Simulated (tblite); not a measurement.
# Frequency calculation, with input and output: C$_{8}$H$_{14}$Si

C$_{8}$H$_{14}$Si, computed with GFN2-xTB harmonic vibrations, gas phase (tblite 0.8.0).

It belongs to a series of runs on one base structure; here: H on C replaced by cPent.

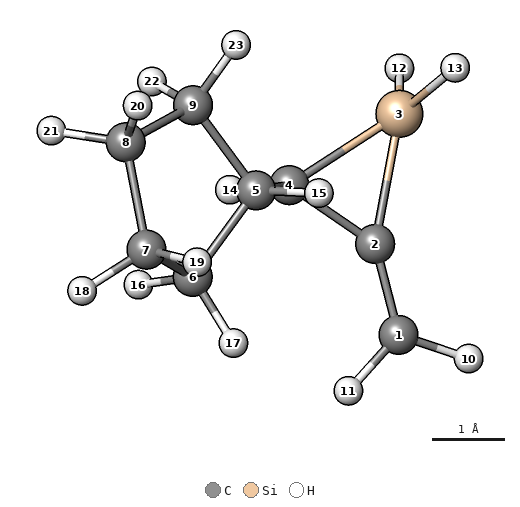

**Figure 1.** The structure (ball-and-stick view, seen at a tilt; atoms are numbered from 1 in the order of the input). Bond lengths as drawn: C–C 1.31 to 1.54 Å, C–H 1.08 to 1.10 Å, C–Si 1.86 to 1.91 Å and H–Si 1.45 Å.

## Input
```
{"job": {"kind": "ir", "xc": "GFN2-xTB", "basis": "xTB"}, "charge": 0, "multiplicity": 1}
C      3.025364    -1.031042    -0.332181
C      2.415994    -0.062698     0.313918
Si     2.192069     1.128117     1.720216
C      1.141309     0.729846     0.179579
C     -0.166735    -0.020956     0.268352
C     -0.593678    -0.691252    -1.040865
C     -2.069722    -0.994421    -0.805031
C     -2.594461     0.226883    -0.035776
C     -1.358610     0.890195     0.599367
H      3.958611    -1.452819     0.009586
H      2.626200    -1.450686    -1.246170
H      2.950127     2.366988     1.737279
H      1.740016     0.620148     3.004468
H      1.143436     1.442836    -0.642789
H     -0.076945    -0.794181     1.039017
H     -0.476779     0.010701    -1.868997
H     -0.011048    -1.584555    -1.259087
H     -2.616042    -1.162109    -1.732288
H     -2.161724    -1.891981    -0.191109
H     -3.323206    -0.070822     0.717444
H     -3.088710     0.920835    -0.715876
H     -1.190204     1.875687     0.161980
H     -1.470017     1.022269     1.674918
```

The first line tells a small driver script what to run in tblite; the rest is the geometry in Å.

Launched with:
```bash
OMP_NUM_THREADS=1 python <driver script> task.json out
```

## Output
```
mode    cm-1     km/mol
  1     -21.5      0.00
  2      47.8      0.12
  3      90.6      0.18
  4     130.9      0.37
  5     200.2      0.76
  6     223.0      0.71
  7     266.3      3.56
  8     339.5      3.57
  9     402.9     12.19
 10     446.7     10.40
 11     489.7     55.74
 12     540.5    130.56
 13     545.4     24.36
 14     610.3      0.85
 15     664.4     29.57
 16     690.0      3.81
 17     729.7     42.04
 18     755.8    166.78
 19     808.8      0.77
 20     845.0      6.10
 21     895.4     23.46
 22     899.8      9.88
 23     947.9     24.29
 24     963.8      5.22
 25     982.4      2.59
 26    1002.5      4.18
 27    1018.1      1.11
 28    1026.1      1.49
 29    1072.4     17.92
 30    1108.5      3.57
 31    1122.5      0.02
 32    1136.9      2.40
 33    1164.1     17.23
 34    1180.8      4.20
 35    1194.4      0.32
 36    1227.8      0.14
 37    1245.9      0.20
 38    1274.7      0.09
 39    1300.7      0.47
 40    1311.5      2.37
 41    1319.0      2.26
 42    1322.2      0.63
 43    1353.0      5.34
 44    1424.1      1.23
 45    1484.7      0.09
 46    1491.1      0.02
 47    1498.1      0.03
 48    1513.7      0.12
 49    1766.3      6.70
 50    2341.8    316.81
 51    2347.3    302.85
 52    2924.7     31.67
 53    2967.7      0.83
 54    2968.6     10.12
 55    2975.1     36.66
 56    2979.8     14.03
 57    2996.1    141.66
 58    2998.2      9.96
 59    3005.4    104.73
 60    3009.5     72.62
 61    3012.7     38.81
 62    3033.5     59.28
 63    3069.6     49.85
```

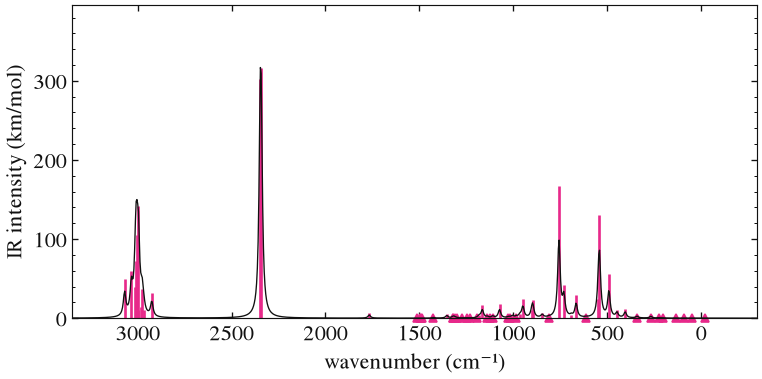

**Figure 2.** Harmonic infrared spectrum, unscaled: sticks (degenerate modes added up, dark ones marked on the axis) with a Lorentzian envelope of 16 cm⁻¹ full width, scaled to the tallest stick; imaginary modes are drawn at negative wavenumbers. 63 modes from 22i to 3070 cm⁻¹, 1 imaginary beyond 8i (22i cm⁻¹): not a clean minimum; so soft a mode can be a shallow saddle, an incomplete relaxation or noise of the force constants. The strongest line is at 2342 cm⁻¹ (317 km/mol).

## Results in brief

| quantity | value |
| --- | --- |
| outcome | converged |
| total energy | −705.3089 eV |
| zero-point energy | 121.0930 kcal/mol |
| hardware | 1 CPU thread, shared host |
| wall time | 1.1 s |
| peak memory | 0.18 GiB |

Hardware: one thread of Arm Neoverse V1. The machine was shared with other jobs.
